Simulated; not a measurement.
C2HAlN (SMILES N#C[CH][Al]) (doublet)

```yaml
atoms:
  - { symbol: C, position_ang: [-3.4083, -1.0359, -0.3436] }
  - { symbol: C, position_ang: [-2.1760, -0.6830, -0.8666] }
  - { symbol: Al, position_ang: [-0.5185, -1.7718, -0.4113] }
  - { symbol: N, position_ang: [-4.4101, -1.4182, 0.1530] }
  - { symbol: H, position_ang: [-2.1827, 0.1963, -1.5168] }
```

Geometry: B3LYP/6-31G*.

The calculation used an electronic-structure code, isolated molecule in a Gaussian basis; Kohn-Sham density functional theory, functional PBE0.

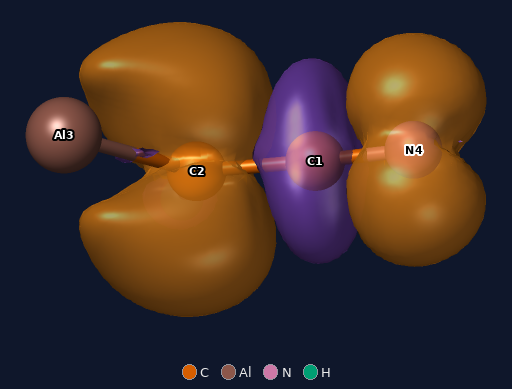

Figure 1. Isosurfaces of the spin density (α minus β) at +0.015 (orange) and −0.015 e/Å³ (purple), seen from one side.

> Describe the spin distribution.

The unpaired spin (1 electron) lies mostly on C2 (about 0.5), N4 (about 0.3) and Al3 (about 0.1), in electrons by Hirshfeld's partition.

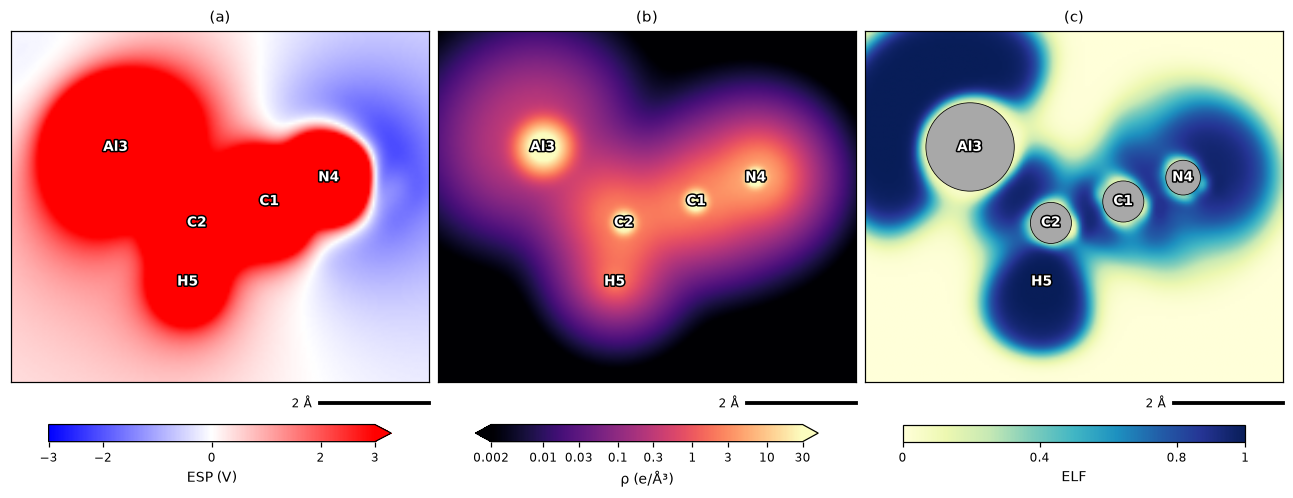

Figure 2. (a) electrostatic potential; (b) electron density; (c) electron localisation function on the molecular plane. Grey discs cover the atomic cores in the ELF map.

> Interpret the plot.

Atoms in the plane: C, Al, N and H. C–N (1.18 Å): ρ at the midpoint is about 3.5 e/Å³; the ELF peaks at about 0.85 between the atoms: a short, multiple covalent bond. C–C (1.38 Å): ρ at the midpoint is about 2.1 e/Å³; the ELF peaks at about 0.95 between the atoms: localised, covalent bonding. C–Al (2.03 Å): ρ at the midpoint is about 0.62 e/Å³; the ELF peaks at about 0.95 between the atoms: a polar covalent bond. C–H (1.09 Å): ρ is about 2 e/Å³ halfway; the ELF climbs to about 1 towards the hydrogen, as it does in any bond to H; an ordinary covalent bond to hydrogen. The ELF also peaks beside N4, away from the bonds: non-bonding electrons, paired or unpaired. In this plane, outside the dense part of the molecule, the potential is most negative (−2.1 V) near N4.

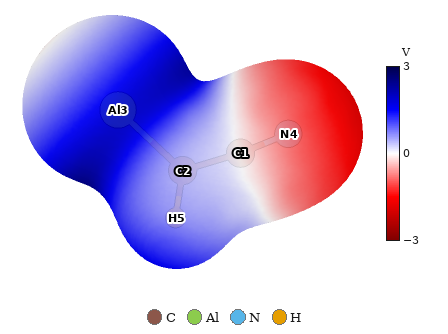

Figure 3. The molecular electrostatic potential painted on the density surface at 0.002 e/bohr³, seen across its widest extent; red is negative and blue positive.

> Which sites attract a positive test charge, and which a negative one?

A positive charge is drawn to the negative regions and a negative charge to the positive ones. The most negative region (about −1.8 V, or −42 kcal/mol for a unit charge) lies over N4, the most positive (about +2.4 V, or +55 kcal/mol for a unit charge) over Al3. N4 is a likely acceptor of a hydrogen bond.

> How polar is the molecule by this calculation?

Its dipole moment is 3.80 D.

Timing: the run behind this (5 atoms in its input) needed 24 s (wall time) on one thread of Intel Xeon at 2.5 GHz (Skylake/Cascade Lake). The command was `dft run input.yaml --threads 1 --pin off --max-ram 2610MiB --events-out events.jsonl --progress --plain --runs-dir runs`. The host was shared with other jobs. The program was a development build.
